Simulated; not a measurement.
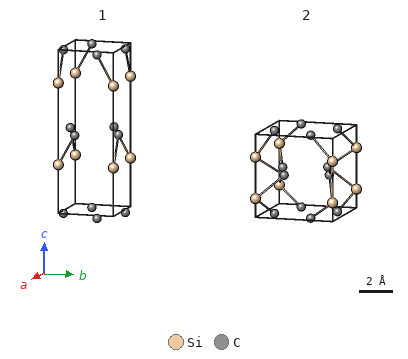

Two geometries of a crystal of SiC4 (a generated structure, set up in P4cc) (coarse preliminary run), drawn at one scale. One is the start of a relaxation, the other its converged end. The picture is a ball-and-stick view of the cell of the calculation, seen slightly off an axis.

All numbers below come from an electronic-structure code, DFT PBE, scalar-relativistic, plane waves, PAW. Settings: plane-wave cutoff 420 eV; k-point mesh 4 × 4 × 4; occupations gaussian; smearing width 0.1 eV; no spin polarisation; cell and atoms relaxed; force threshold 0.04 eV/Å; at most 70 steps.

**Which one is relaxed?**

Structure 1 is the relaxed one. Over 40 accepted moves (47 points after the start) the energy falls by 2709 meV per atom. Largest force component: 1.2 eV/Å at the start, 0.0097 eV/Å at the end. Pressure: −19.80 GPa at the start and 0.00 GPa at the end. The line search rejected the trial steps at points 17, 28, 33 of the run, counted from 0. At 4 points the geometry stayed and the basis and grid were re-selected for the new cell (energy shift of 186 meV per atom at most each time). The largest moves relative to the cell, 0.73 Å, are those of Si atoms. Largest moves by element: Si 0.73 Å, C 0.55 Å. The drawn cell changes as follows: a = b 4.912 → 3.511 Å (−28.5 %), c 5.134 → 10.119 Å (+97.1 %); the volume changes by +0.7 %. Some distances before and after: Si–Si 2.567 → 5.060 Å, C–C 3.519 → 2.093 Å, C–Si 2.103 → 3.355 Å, C–C 2.488 → 1.480 Å. New near contacts form, among them: C–C (2.20 → 1.42 Å), C–C (2.49 → 1.48 Å). Near contacts open, among them: C–Si (2.10 → 3.35 Å), Si–Si (2.57 → 5.06 Å). Bond angles that change, for instance: C–Si–C 102.4° → 58.4°. The space group (tolerance 0.01 Å) goes from P4cc (No. 103) to P4mm (No. 99). Cost: 5 min on 1 thread of Arm Neoverse V1, on a shared host, peak memory 0.34 GiB.
